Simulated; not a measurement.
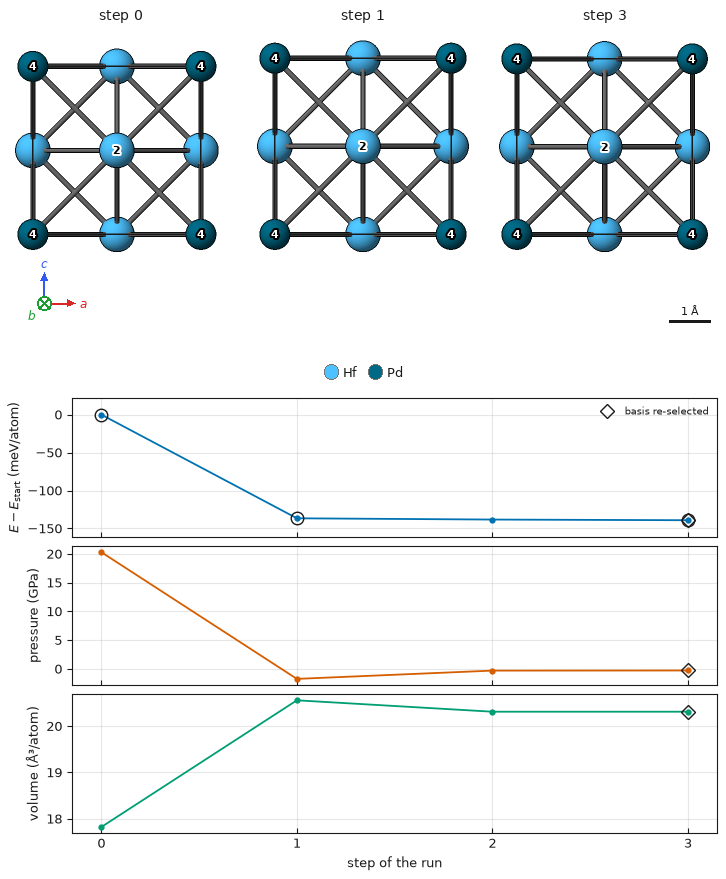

Frames of a relaxation of solid Hf3Pd (built on the Cu3Au (L1_2)_221 type) (coarse preliminary run), marked on the history of the run. A ball-and-stick model of the cell of the calculation, seen along the b axis.

Case: Cu3Au (L1_2) type (Pm-3m, No. 221).

Computed with DFT PBE, scalar-relativistic, plane waves, PAW. Settings: plane-wave cutoff 420 eV; k-point mesh 4 × 4 × 4; occupations gaussian; smearing width 0.1 eV; no spin polarisation; cell and atoms relaxed; force threshold 0.04 eV/Å; at most 70 steps.

> Describe the path.

The atoms keep their places relative to the cell (all moves are under 0.005 Å). The drawn cell changes as follows: a = b = c 4.146 → 4.331 Å (+4.5 %); the volume changes by +14.0 %. Near-neighbour distances that change, for instance: Hf–Pd 2.932 → 3.063 Å, Hf–Hf 2.932 → 3.063 Å. The space group stays Pm-3m (No. 221). Over 2 accepted moves (3 points after the start) the energy falls by 139 meV per atom. All forces vanish by symmetry, so only the cell relaxes. The pressure goes from 20.29 to −0.28 GPa. At 1 point the geometry stayed and the basis and grid were re-selected for the new cell (energy shift of 0.9 meV per atom at most each time). Cost: 7.3 s on 1 thread of Intel(R) Xeon(R) 6975P-C (Granite Rapids), with other jobs on the host, peak memory 0.43 GiB. Energy changes below include the shifts from bases selected anew. From step 0 to 1: volume +15.3 %, energy −137 meV per atom. From step 1 to 3: volume −1.2 %, energy −2.5 meV per atom.

| step | E − E(0), meV/atom | pressure, GPa | volume, Å³/atom | note |
| --- | --- | --- | --- | --- |
| 0 | 0.00 | 20.29 | 17.822 |  |
| 1 | -136.58 | -1.74 | 20.558 |  |
| 2 | -138.24 | -0.30 | 20.312 |  |
| 3 | -139.11 | -0.28 | 20.312 | same geometry, new basis |

Limits of the set-up: the k-point mesh may be coarse for a cell with partly filled bands.
